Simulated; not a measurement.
**C2H7In···CH4: density, localisation and related maps**

```tsv
atom	x (Å)	y (Å)	z (Å)
In	-0.6538	0.8286	-0.5776
C	1.7817	-0.1558	1.3528
C	0.2105	-0.3601	-2.1591
C	-2.1289	-0.0176	0.7538
H	1.6922	0.9193	1.1811
H	-0.2233	2.5048	-0.4230
H	2.0959	-0.6559	0.4370
H	0.8312	-0.5678	1.6959
H	2.5315	-0.3163	2.1271
H	0.2245	-1.4177	-1.8910
H	-0.3862	-0.2509	-3.0687
H	1.2263	-0.0325	-2.3848
H	-3.1308	0.2570	0.4134
H	-2.0055	0.3713	1.7660
H	-2.0651	-1.1064	0.7773
```

The product side of a reaction path; geometry: PBE0-D4/def2-TZVP; core potentials replace the inner electrons of In.

These are results of RKS PBE0-D4/def2-TZVPP, not measurements.

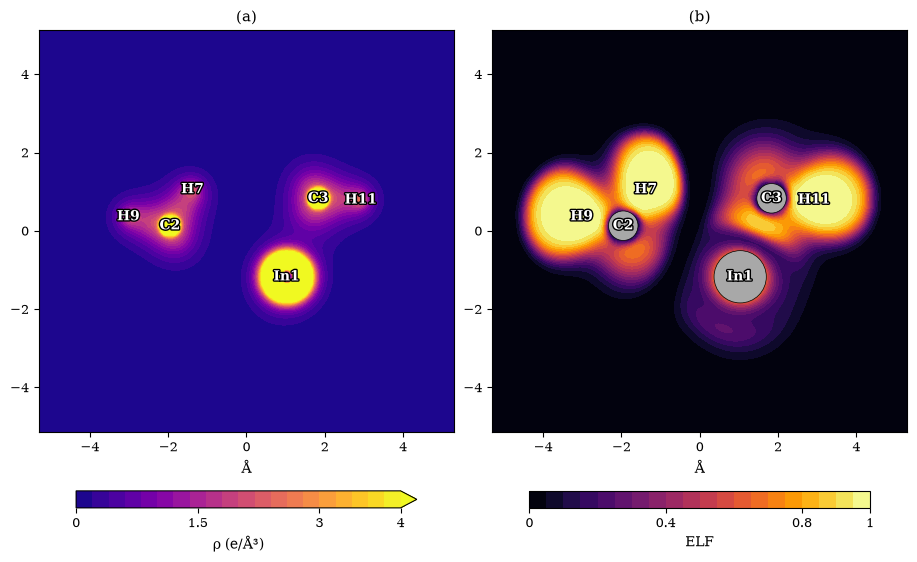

Figure 1. (a) electron density; (b) ELF on the plane of atoms In1, C3 and H11. Grey discs cover the atomic cores in the ELF map.

### Read the bonding off the picture.

- The plane passes through In, C and H nuclei.
- C2···In1 (3.26 Å): the density falls to about 0.05 e/Å³ on the way; the ELF dips to about 0 between them.
- C–In (2.16 Å): ρ at the midpoint is about 0.67 e/Å³; the ELF peaks at about 0.90 in the valence shell of C, 0.7 Å from its nucleus, and drops to about 0.20 between the two atoms.
- C–H (1.09 Å): ρ is about 2 e/Å³ halfway; the ELF climbs to about 1 towards the hydrogen, as it does in any bond to H; an ordinary covalent bond to hydrogen.

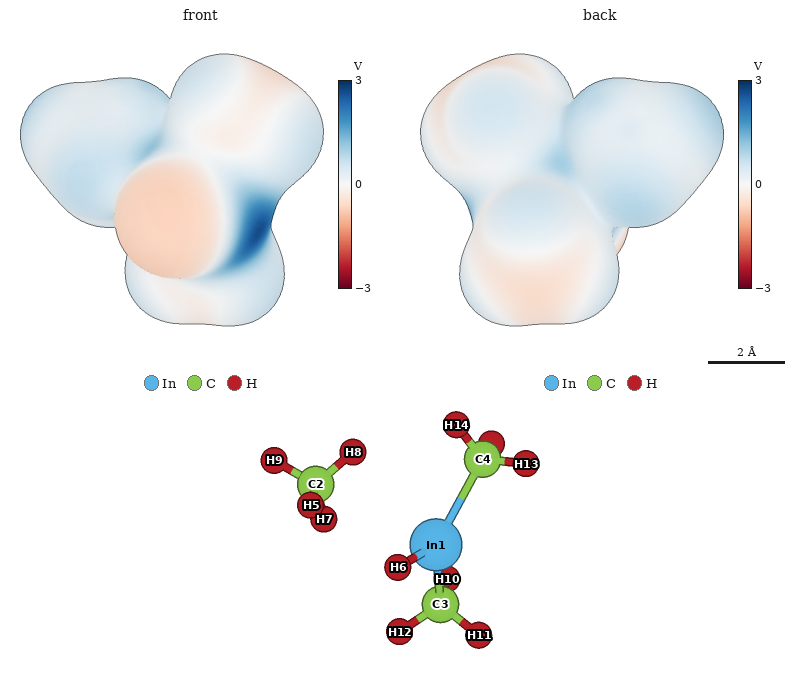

Figure 2. The electrostatic potential painted on the density surface at 0.002 e/bohr³, seen from the front and from behind; red is negative and blue positive. The bare structure is drawn below in the same view.

### Which sites attract a positive test charge, and which a negative one?

A positive charge is drawn to the negative regions and a negative charge to the positive ones. The most negative region (about −0.7 V, or −16 kcal/mol for a unit charge) lies over H6, the most positive (about +2.5 V, or +58 kcal/mol for a unit charge) over In1.

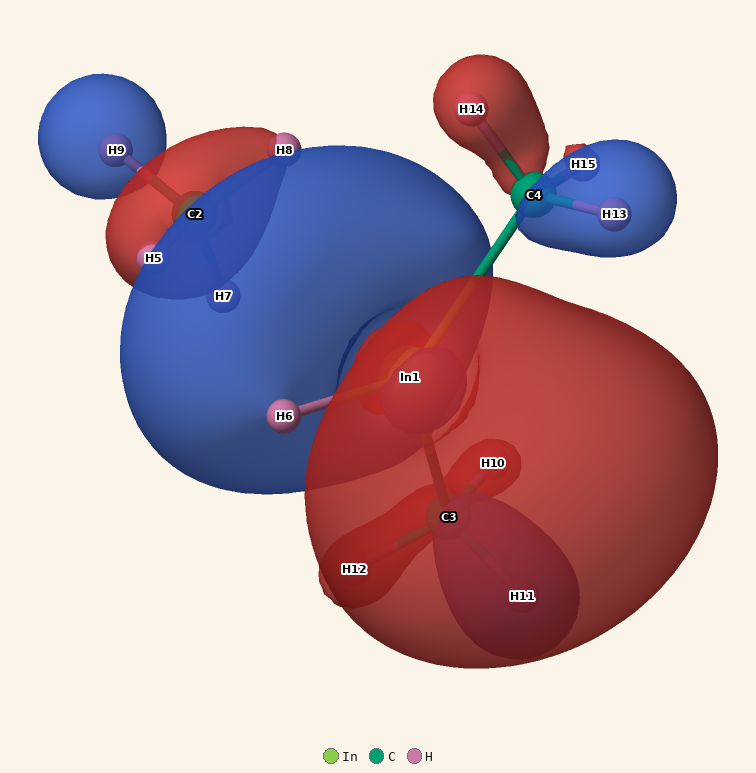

Figure 3. The LUMO at ±0.06 Å⁻³ᐟ² (red and blue are the two phases), seen at a tilt.

### Where does this orbital lie, and at what energy?

By Hirshfeld shares it lies mainly on In1 (about 70 %). Its energy is −0.84 eV.

Run time: a run of the PBE0-D4/def2-TZVPP calculation behind this (15 atoms in its input) took 2.1 s of wall time on 8 threads of Arm Neoverse V2. Command: `dft run in.yaml --threads 8 --pin off --events-out ev --progress --plain --max-ram 19148MiB`. The host was shared, so the time is rough. The program was a development build.
